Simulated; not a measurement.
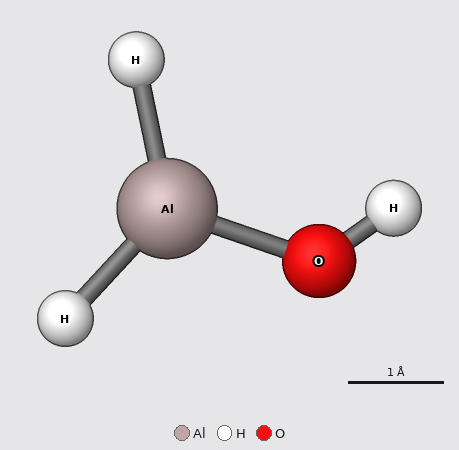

*The input geometry (ball-and-stick view, seen on its broad side). Sticks mark near contacts.*

Bond lengths as drawn: Al–H 1.59 to 1.60 Å, Al–O 1.70 Å and H–O 0.97 Å.

## AlH3O: molecular dynamics (part 1 of 3)

System: AlH3O.
Method: RKS LDA/def2-SVP.

It belongs to a series of runs on one base structure; here: dynamics from the start.

**What the program printed**
```
Engine: dft, aarch64-unknown-linux-gnu
Functional definition: SPW92
  exchange = slater_x
  correlation = pw_c
510 factors; their error is unknown
mean field evaluation 1: about -8639.2102 eV, gradient 5.9e1 eV
mean field evaluation 2: about -8576.1353 eV, gradient 1.6e2 eV
mean field evaluation 4: about -8645.5773 eV, gradient 4.1e0 eV
mean field evaluation 8: about -8645.6501 eV, gradient 3.8e-2 eV
mean field -8645.62801998 eV, -317.7209695170 hartree, gradient 4.9e-5 eV, S^2 0.000000; 0 other end points of the search recorded, 0 dependent functions left out
the calculation of the forces begins
reference -8645.62805256 eV, -317.7209707145 hartree; 12, 12 occupied and 35, 35 virtual orbitals, 510 factors
md step     0: t =     0.00 fs  T =  2400.0 K (target 3000.0 K)  F+E_penalty+E_count = -8645.62801998 eV  E_kin = 1.551120 eV  (23 SCF iters)
these checks for a lower state are left out or cut short: starts, cluster_reference, orbital_swaps, neighbouring_geometries, increment
510 factors; their error is unknown
mean field evaluation 16: about -8645.6062 eV, gradient 2.0e0 eV
mean field -8645.59356918 eV, -317.7197034737 hartree, gradient 1.1e-5 eV, S^2 0.000000; 0 other end points of the search recorded, 0 dependent functions left out
the calculation of the forces begins
reference -8645.59360190 eV, -317.7197046762 hartree; 12, 12 occupied and 35, 35 virtual orbitals, 510 factors
md step     1: t =     0.50 fs  T =  2304.7 K (target 3000.0 K)  F+E_penalty+E_count = -8645.59356918 eV  E_kin = 1.489507 eV  (25 SCF iters)
[... from here on the SCF iterations and repeated set-up lines of each step are left out, up to the last step ...]
md step     2: t =     1.00 fs  T =  2197.0 K (target 3000.0 K)  F+E_penalty+E_count = -8645.50047011 eV  E_kin = 1.419910 eV  (25 SCF iters)
md step     3: t =     1.50 fs  T =  1943.2 K (target 3000.0 K)  F+E_penalty+E_count = -8645.37244695 eV  E_kin = 1.255859 eV  (25 SCF iters)
md step     4: t =     2.00 fs  T =  1746.8 K (target 3000.0 K)  F+E_penalty+E_count = -8645.23927078 eV  E_kin = 1.128980 eV  (25 SCF iters)
md step     5: t =     2.50 fs  T =  1615.6 K (target 3000.0 K)  F+E_penalty+E_count = -8645.12361577 eV  E_kin = 1.044164 eV  (25 SCF iters)
md step     6: t =     3.00 fs  T =  1463.6 K (target 3000.0 K)  F+E_penalty+E_count = -8645.04509497 eV  E_kin = 0.945937 eV  (25 SCF iters)
md step     7: t =     3.50 fs  T =  1438.6 K (target 3000.0 K)  F+E_penalty+E_count = -8645.01440217 eV  E_kin = 0.929793 eV  (25 SCF iters)
md step     8: t =     4.00 fs  T =  1498.7 K (target 3000.0 K)  F+E_penalty+E_count = -8645.02389515 eV  E_kin = 0.968589 eV  (25 SCF iters)
md step     9: t =     4.50 fs  T =  1515.7 K (target 3000.0 K)  F+E_penalty+E_count = -8645.05514012 eV  E_kin = 0.979612 eV  (25 SCF iters)
md step    10: t =     5.00 fs  T =  1510.8 K (target 3000.0 K)  F+E_penalty+E_count = -8645.07687892 eV  E_kin = 0.976399 eV  (25 SCF iters)
md step    11: t =     5.50 fs  T =  1472.4 K (target 3000.0 K)  F+E_penalty+E_count = -8645.06605965 eV  E_kin = 0.951628 eV  (25 SCF iters)
md step    12: t =     6.00 fs  T =  1408.0 K (target 3000.0 K)  F+E_penalty+E_count = -8645.02670501 eV  E_kin = 0.910000 eV  (25 SCF iters)
md step    13: t =     6.50 fs  T =  1354.5 K (target 3000.0 K)  F+E_penalty+E_count = -8644.97921519 eV  E_kin = 0.875429 eV  (26 SCF iters)
md step    14: t =     7.00 fs  T =  1315.0 K (target 3000.0 K)  F+E_penalty+E_count = -8644.94867014 eV  E_kin = 0.849876 eV  (25 SCF iters)
md step    15: t =     7.50 fs  T =  1343.2 K (target 3000.0 K)  F+E_penalty+E_count = -8644.94281092 eV  E_kin = 0.868117 eV  (26 SCF iters)
md step    16: t =     8.00 fs  T =  1358.3 K (target 3000.0 K)  F+E_penalty+E_count = -8644.94570160 eV  E_kin = 0.877876 eV  (26 SCF iters)
md step    17: t =     8.50 fs  T =  1379.1 K (target 3000.0 K)  F+E_penalty+E_count = -8644.93741252 eV  E_kin = 0.891310 eV  (26 SCF iters)
md step    18: t =     9.00 fs  T =  1337.6 K (target 3000.0 K)  F+E_penalty+E_count = -8644.90313850 eV  E_kin = 0.864507 eV  (24 SCF iters)
md step    19: t =     9.50 fs  T =  1201.7 K (target 3000.0 K)  F+E_penalty+E_count = -8644.84478975 eV  E_kin = 0.776662 eV  (27 SCF iters)
md step    20: t =    10.00 fs  T =  1085.2 K (target 3000.0 K)  F+E_penalty+E_count = -8644.77672053 eV  E_kin = 0.701336 eV  (26 SCF iters)
md step    21: t =    10.50 fs  T =   920.2 K (target 3000.0 K)  F+E_penalty+E_count = -8644.71527857 eV  E_kin = 0.594753 eV  (26 SCF iters)
md step    22: t =    11.00 fs  T =   859.8 K (target 3000.0 K)  F+E_penalty+E_count = -8644.67210248 eV  E_kin = 0.555666 eV  (27 SCF iters)
md step    23: t =    11.50 fs  T =   844.3 K (target 3000.0 K)  F+E_penalty+E_count = -8644.64981541 eV  E_kin = 0.545681 eV  (28 SCF iters)
md step    24: t =    12.00 fs  T =   857.4 K (target 3000.0 K)  F+E_penalty+E_count = -8644.64775216 eV  E_kin = 0.554164 eV  (28 SCF iters)
md step    25: t =    12.50 fs  T =   893.0 K (target 3000.0 K)  F+E_penalty+E_count = -8644.66188975 eV  E_kin = 0.577115 eV  (28 SCF iters)
md step    26: t =    13.00 fs  T =   893.0 K (target 3000.0 K)  F+E_penalty+E_count = -8644.68174605 eV  E_kin = 0.577131 eV  (27 SCF iters)
md step    27: t =    13.50 fs  T =   883.5 K (target 3000.0 K)  F+E_penalty+E_count = -8644.69689981 eV  E_kin = 0.570994 eV  (27 SCF iters)
md step    28: t =    14.00 fs  T =   906.4 K (target 3000.0 K)  F+E_penalty+E_count = -8644.69593109 eV  E_kin = 0.585806 eV  (27 SCF iters)
md step    29: t =    14.50 fs  T =   866.3 K (target 3000.0 K)  F+E_penalty+E_count = -8644.67877450 eV  E_kin = 0.559872 eV  (27 SCF iters)
md step    30: t =    15.00 fs  T =   893.0 K (target 3000.0 K)  F+E_penalty+E_count = -8644.67110982 eV  E_kin = 0.577140 eV  (27 SCF iters)
md step    31: t =    15.50 fs  T =   968.3 K (target 3000.0 K)  F+E_penalty+E_count = -8644.70168212 eV  E_kin = 0.625831 eV  (27 SCF iters)
md step    32: t =    16.00 fs  T =  1054.5 K (target 3000.0 K)  F+E_penalty+E_count = -8644.78124783 eV  E_kin = 0.681551 eV  (27 SCF iters)
md step    33: t =    16.50 fs  T =  1207.5 K (target 3000.0 K)  F+E_penalty+E_count = -8644.89309720 eV  E_kin = 0.780412 eV  (27 SCF iters)
md step    34: t =    17.00 fs  T =  1392.4 K (target 3000.0 K)  F+E_penalty+E_count = -8645.00364505 eV  E_kin = 0.899910 eV  (26 SCF iters)
md step    35: t =    17.50 fs  T =  1501.2 K (target 3000.0 K)  F+E_penalty+E_count = -8645.08444379 eV  E_kin = 0.970226 eV  (26 SCF iters)
md step    36: t =    18.00 fs  T =  1538.6 K (target 3000.0 K)  F+E_penalty+E_count = -8645.12298343 eV  E_kin = 0.994414 eV  (24 SCF iters)
md step    37: t =    18.50 fs  T =  1478.8 K (target 3000.0 K)  F+E_penalty+E_count = -8645.12066318 eV  E_kin = 0.955767 eV  (26 SCF iters)
md step    38: t =    19.00 fs  T =  1433.8 K (target 3000.0 K)  F+E_penalty+E_count = -8645.08811582 eV  E_kin = 0.926639 eV  (26 SCF iters)
md step    39: t =    19.50 fs  T =  1372.1 K (target 3000.0 K)  F+E_penalty+E_count = -8645.04264666 eV  E_kin = 0.886796 eV  (26 SCF iters)
md step    40: t =    20.00 fs  T =  1310.8 K (target 3000.0 K)  F+E_penalty+E_count = -8645.00489772 eV  E_kin = 0.847171 eV  (25 SCF iters)
md step    41: t =    20.50 fs  T =  1349.8 K (target 3000.0 K)  F+E_penalty+E_count = -8644.98578525 eV  E_kin = 0.872396 eV  (25 SCF iters)
md step    42: t =    21.00 fs  T =  1386.7 K (target 3000.0 K)  F+E_penalty+E_count = -8644.98796335 eV  E_kin = 0.896205 eV  (25 SCF iters)
md step    43: t =    21.50 fs  T =  1365.2 K (target 3000.0 K)  F+E_penalty+E_count = -8645.00659156 eV  E_kin = 0.882359 eV  (25 SCF iters)
md step    44: t =    22.00 fs  T =  1450.2 K (target 3000.0 K)  F+E_penalty+E_count = -8645.03199010 eV  E_kin = 0.937248 eV  (25 SCF iters)
md step    45: t =    22.50 fs  T =  1490.8 K (target 3000.0 K)  F+E_penalty+E_count = -8645.05396858 eV  E_kin = 0.963505 eV  (25 SCF iters)
md step    46: t =    23.00 fs  T =  1554.1 K (target 3000.0 K)  F+E_penalty+E_count = -8645.06513760 eV  E_kin = 1.004401 eV  (25 SCF iters)
md step    47: t =    23.50 fs  T =  1564.2 K (target 3000.0 K)  F+E_penalty+E_count = -8645.06991625 eV  E_kin = 1.010934 eV  (25 SCF iters)
md step    48: t =    24.00 fs  T =  1553.9 K (target 3000.0 K)  F+E_penalty+E_count = -8645.08364181 eV  E_kin = 1.004318 eV  (25 SCF iters)
md step    49: t =    24.50 fs  T =  1510.1 K (target 3000.0 K)  F+E_penalty+E_count = -8645.11866998 eV  E_kin = 0.976010 eV  (25 SCF iters)
md step    50: t =    25.00 fs  T =  1562.4 K (target 3000.0 K)  F+E_penalty+E_count = -8645.16811595 eV  E_kin = 1.009766 eV  (25 SCF iters)
md step    51: t =    25.50 fs  T =  1613.9 K (target 3000.0 K)  F+E_penalty+E_count = -8645.20947057 eV  E_kin = 1.043062 eV  (25 SCF iters)
md step    52: t =    26.00 fs  T =  1635.6 K (target 3000.0 K)  F+E_penalty+E_count = -8645.22290359 eV  E_kin = 1.057117 eV  (26 SCF iters)
md step    53: t =    26.50 fs  T =  1597.6 K (target 3000.0 K)  F+E_penalty+E_count = -8645.20171209 eV  E_kin = 1.032514 eV  (26 SCF iters)
md step    54: t =    27.00 fs  T =  1554.7 K (target 3000.0 K)  F+E_penalty+E_count = -8645.15641086 eV  E_kin = 1.004777 eV  (25 SCF iters)
md step    55: t =    27.50 fs  T =  1478.2 K (target 3000.0 K)  F+E_penalty+E_count = -8645.10476750 eV  E_kin = 0.955372 eV  (24 SCF iters)
md step    56: t =    28.00 fs  T =  1348.7 K (target 3000.0 K)  F+E_penalty+E_count = -8645.06598884 eV  E_kin = 0.871674 eV  (25 SCF iters)
md step    57: t =    28.50 fs  T =  1300.3 K (target 3000.0 K)  F+E_penalty+E_count = -8645.05018143 eV  E_kin = 0.840354 eV  (25 SCF iters)
md step    58: t =    29.00 fs  T =  1254.6 K (target 3000.0 K)  F+E_penalty+E_count = -8645.05464017 eV  E_kin = 0.810842 eV  (26 SCF iters)
md step    59: t =    29.50 fs  T =  1288.4 K (target 3000.0 K)  F+E_penalty+E_count = -8645.07458283 eV  E_kin = 0.832669 eV  (26 SCF iters)
md step    60: t =    30.00 fs  T =  1319.9 K (target 3000.0 K)  F+E_penalty+E_count = -8645.09679116 eV  E_kin = 0.853059 eV  (26 SCF iters)
md step    61: t =    30.50 fs  T =  1296.1 K (target 3000.0 K)  F+E_penalty+E_count = -8645.10440439 eV  E_kin = 0.837689 eV  (26 SCF iters)
md step    62: t =    31.00 fs  T =  1280.6 K (target 3000.0 K)  F+E_penalty+E_count = -8645.08661227 eV  E_kin = 0.827644 eV  (26 SCF iters)
md step    63: t =    31.50 fs  T =  1194.9 K (target 3008.0 K)  F+E_penalty+E_count = -8645.03750512 eV  E_kin = 0.772249 eV  (26 SCF iters)
md step    64: t =    32.00 fs  T =  1090.4 K (target 3023.9 K)  F+E_penalty+E_count = -8644.97283577 eV  E_kin = 0.704708 eV  (26 SCF iters)
md step    65: t =    32.50 fs  T =  1056.9 K (target 3039.9 K)  F+E_penalty+E_count = -8644.93037168 eV  E_kin = 0.683090 eV  (26 SCF iters)
md step    66: t =    33.00 fs  T =  1083.8 K (target 3055.9 K)  F+E_penalty+E_count = -8644.94375530 eV  E_kin = 0.700486 eV  (26 SCF iters)
md step    67: t =    33.50 fs  T =  1194.2 K (target 3071.8 K)  F+E_penalty+E_count = -8645.01694793 eV  E_kin = 0.771824 eV  (25 SCF iters)
md step    68: t =    34.00 fs  T =  1340.7 K (target 3087.8 K)  F+E_penalty+E_count = -8645.11878033 eV  E_kin = 0.866467 eV  (25 SCF iters)
md step    69: t =    34.50 fs  T =  1403.9 K (target 3103.7 K)  F+E_penalty+E_count = -8645.21069155 eV  E_kin = 0.907359 eV  (25 SCF iters)
md step    70: t =    35.00 fs  T =  1501.3 K (target 3119.7 K)  F+E_penalty+E_count = -8645.27404471 eV  E_kin = 0.970314 eV  (25 SCF iters)
md step    71: t =    35.50 fs  T =  1545.7 K (target 3135.6 K)  F+E_penalty+E_count = -8645.30385461 eV  E_kin = 0.998991 eV  (25 SCF iters)
md step    72: t =    36.00 fs  T =  1538.1 K (target 3151.6 K)  F+E_penalty+E_count = -8645.30269380 eV  E_kin = 0.994081 eV  (25 SCF iters)
md step    73: t =    36.50 fs  T =  1542.7 K (target 3167.6 K)  F+E_penalty+E_count = -8645.28053588 eV  E_kin = 0.997039 eV  (25 SCF iters)
md step    74: t =    37.00 fs  T =  1460.8 K (target 3183.5 K)  F+E_penalty+E_count = -8645.24517474 eV  E_kin = 0.944117 eV  (24 SCF iters)
md step    75: t =    37.50 fs  T =  1426.5 K (target 3199.5 K)  F+E_penalty+E_count = -8645.20332154 eV  E_kin = 0.921961 eV  (25 SCF iters)
md step    76: t =    38.00 fs  T =  1298.0 K (target 3215.4 K)  F+E_penalty+E_count = -8645.16313997 eV  E_kin = 0.838922 eV  (25 SCF iters)
md step    77: t =    38.50 fs  T =  1253.3 K (target 3231.4 K)  F+E_penalty+E_count = -8645.12789612 eV  E_kin = 0.810008 eV  (26 SCF iters)
md step    78: t =    39.00 fs  T =  1164.0 K (target 3247.3 K)  F+E_penalty+E_count = -8645.08958408 eV  E_kin = 0.752321 eV  (26 SCF iters)
md step    79: t =    39.50 fs  T =  1116.6 K (target 3263.3 K)  F+E_penalty+E_count = -8645.04248890 eV  E_kin = 0.721683 eV  (26 SCF iters)
md step    80: t =    40.00 fs  T =  1041.0 K (target 3279.3 K)  F+E_penalty+E_count = -8644.98388679 eV  E_kin = 0.672774 eV  (26 SCF iters)
md step    81: t =    40.50 fs  T =   921.3 K (target 3295.2 K)  F+E_penalty+E_count = -8644.92301797 eV  E_kin = 0.595436 eV  (26 SCF iters)
md step    82: t =    41.00 fs  T =   862.6 K (target 3311.2 K)  F+E_penalty+E_count = -8644.88756848 eV  E_kin = 0.557471 eV  (26 SCF iters)
md step    83: t =    41.50 fs  T =   911.5 K (target 3327.1 K)  F+E_penalty+E_count = -8644.90252484 eV  E_kin = 0.589094 eV  (26 SCF iters)
md step    84: t =    42.00 fs  T =   999.1 K (target 3343.1 K)  F+E_penalty+E_count = -8644.97866599 eV  E_kin = 0.645707 eV  (26 SCF iters)
md step    85: t =    42.50 fs  T =  1163.9 K (target 3359.0 K)  F+E_penalty+E_count = -8645.09009870 eV  E_kin = 0.752249 eV  (26 SCF iters)
md step    86: t =    43.00 fs  T =  1314.0 K (target 3375.0 K)  F+E_penalty+E_count = -8645.19008241 eV  E_kin = 0.849267 eV  (25 SCF iters)
md step    87: t =    43.50 fs  T =  1407.4 K (target 3391.0 K)  F+E_penalty+E_count = -8645.24445425 eV  E_kin = 0.909609 eV  (25 SCF iters)
md step    88: t =    44.00 fs  T =  1423.0 K (target 3406.9 K)  F+E_penalty+E_count = -8645.24539901 eV  E_kin = 0.919675 eV  (25 SCF iters)
md step    89: t =    44.50 fs  T =  1336.9 K (target 3422.9 K)  F+E_penalty+E_count = -8645.20724909 eV  E_kin = 0.864019 eV  (25 SCF iters)
md step    90: t =    45.00 fs  T =  1302.3 K (target 3438.8 K)  F+E_penalty+E_count = -8645.15045516 eV  E_kin = 0.841678 eV  (25 SCF iters)
md step    91: t =    45.50 fs  T =  1248.6 K (target 3454.8 K)  F+E_penalty+E_count = -8645.08993363 eV  E_kin = 0.807002 eV  (25 SCF iters)
md step    92: t =    46.00 fs  T =  1156.8 K (target 3470.7 K)  F+E_penalty+E_count = -8645.03815005 eV  E_kin = 0.747625 eV  (25 SCF iters)
md step    93: t =    46.50 fs  T =  1066.1 K (target 3486.7 K)  F+E_penalty+E_count = -8645.00407572 eV  E_kin = 0.689000 eV  (25 SCF iters)
md step    94: t =    47.00 fs  T =  1026.2 K (target 3502.7 K)  F+E_penalty+E_count = -8644.98325600 eV  E_kin = 0.663233 eV  (25 SCF iters)
md step    95: t =    47.50 fs  T =  1060.8 K (target 3518.6 K)  F+E_penalty+E_count = -8644.96702630 eV  E_kin = 0.685627 eV  (25 SCF iters)
md step    96: t =    48.00 fs  T =   996.6 K (target 3534.6 K)  F+E_penalty+E_count = -8644.94202091 eV  E_kin = 0.644079 eV  (25 SCF iters)
md step    97: t =    48.50 fs  T =   914.5 K (target 3550.5 K)  F+E_penalty+E_count = -8644.89451989 eV  E_kin = 0.591045 eV  (25 SCF iters)
md step    98: t =    49.00 fs  T =   774.1 K (target 3566.5 K)  F+E_penalty+E_count = -8644.82580211 eV  E_kin = 0.500328 eV  (25 SCF iters)
md step    99: t =    49.50 fs  T =   682.4 K (target 3582.4 K)  F+E_penalty+E_count = -8644.75038354 eV  E_kin = 0.441016 eV  (26 SCF iters)
md step   100: t =    50.00 fs  T =   610.9 K (target 3598.4 K)  F+E_penalty+E_count = -8644.68994917 eV  E_kin = 0.394825 eV  (26 SCF iters)
md step   101: t =    50.50 fs  T =   573.4 K (target 3614.4 K)  F+E_penalty+E_count = -8644.67139612 eV  E_kin = 0.370583 eV  (27 SCF iters)
md step   102: t =    51.00 fs  T =   629.3 K (target 3630.3 K)  F+E_penalty+E_count = -8644.70978630 eV  E_kin = 0.406714 eV  (26 SCF iters)
md step   103: t =    51.50 fs  T =   773.0 K (target 3646.3 K)  F+E_penalty+E_count = -8644.79135639 eV  E_kin = 0.499579 eV  (26 SCF iters)
md step   104: t =    52.00 fs  T =   935.3 K (target 3662.2 K)  F+E_penalty+E_count = -8644.88738971 eV  E_kin = 0.604459 eV  (26 SCF iters)
md step   105: t =    52.50 fs  T =  1090.0 K (target 3678.2 K)  F+E_penalty+E_count = -8644.97303833 eV  E_kin = 0.704489 eV  (26 SCF iters)
md step   106: t =    53.00 fs  T =  1188.1 K (target 3694.1 K)  F+E_penalty+E_count = -8645.04005086 eV  E_kin = 0.767874 eV  (25 SCF iters)
md step   107: t =    53.50 fs  T =  1296.7 K (target 3710.1 K)  F+E_penalty+E_count = -8645.09353389 eV  E_kin = 0.838027 eV  (25 SCF iters)
md step   108: t =    54.00 fs  T =  1409.2 K (target 3726.1 K)  F+E_penalty+E_count = -8645.14175299 eV  E_kin = 0.910777 eV  (25 SCF iters)
md step   109: t =    54.50 fs  T =  1519.0 K (target 3742.0 K)  F+E_penalty+E_count = -8645.18744914 eV  E_kin = 0.981724 eV  (25 SCF iters)
md step   110: t =    55.00 fs  T =  1565.5 K (target 3758.0 K)  F+E_penalty+E_count = -8645.22824891 eV  E_kin = 1.011779 eV  (25 SCF iters)
md step   111: t =    55.50 fs  T =  1581.9 K (target 3773.9 K)  F+E_penalty+E_count = -8645.25929833 eV  E_kin = 1.022402 eV  (25 SCF iters)
md step   112: t =    56.00 fs  T =  1626.4 K (target 3789.9 K)  F+E_penalty+E_count = -8645.27428327 eV  E_kin = 1.051123 eV  (25 SCF iters)
md step   113: t =    56.50 fs  T =  1580.5 K (target 3805.9 K)  F+E_penalty+E_count = -8645.26210772 eV  E_kin = 1.021471 eV  (24 SCF iters)
md step   114: t =    57.00 fs  T =  1596.7 K (target 3821.8 K)  F+E_penalty+E_count = -8645.21353049 eV  E_kin = 1.031967 eV  (25 SCF iters)
md step   115: t =    57.50 fs  T =  1436.8 K (target 3837.8 K)  F+E_penalty+E_count = -8645.12560723 eV  E_kin = 0.928604 eV  (26 SCF iters)
md step   116: t =    58.00 fs  T =  1327.7 K (target 3853.7 K)  F+E_penalty+E_count = -8645.01090004 eV  E_kin = 0.858083 eV  (26 SCF iters)
```

Timing: the LDA/def2-SVP dynamics run behind this (5 atoms in its input) took 2.1 min on one thread of Arm Neoverse V1, with a peak memory of 0.085 GiB. The command was `dft run input.yaml --threads 1 --pin off --max-ram 2048MiB --backend cpu --events-out ev --progress --plain --runs-dir out`. The host was shared, so the time is rough. The program was a development build.
